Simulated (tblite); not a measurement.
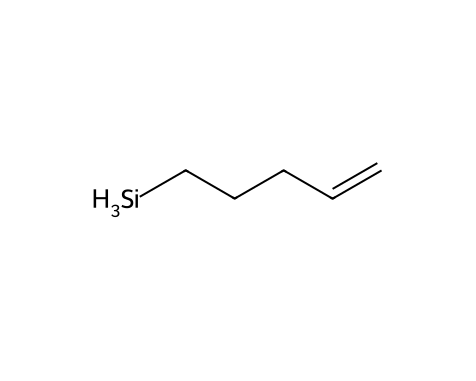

The picture comes from a calculation with tblite.

A structural formula.

**Give its SMILES.**

C=CCCC[SiH3]

**What is the molecular formula?**

C5H12Si.

**An optimisation with GFN2-xTB gave a structure of which point group?**

C1. Other conformers may differ.

Time and hardware: the GFN2-xTB harmonic vibrations run behind this (18 atoms in its input) took 0.51 s (wall time) on one thread of Intel Xeon Platinum 8488C, with a peak memory of 0.18 GiB. The host was shared with other jobs.
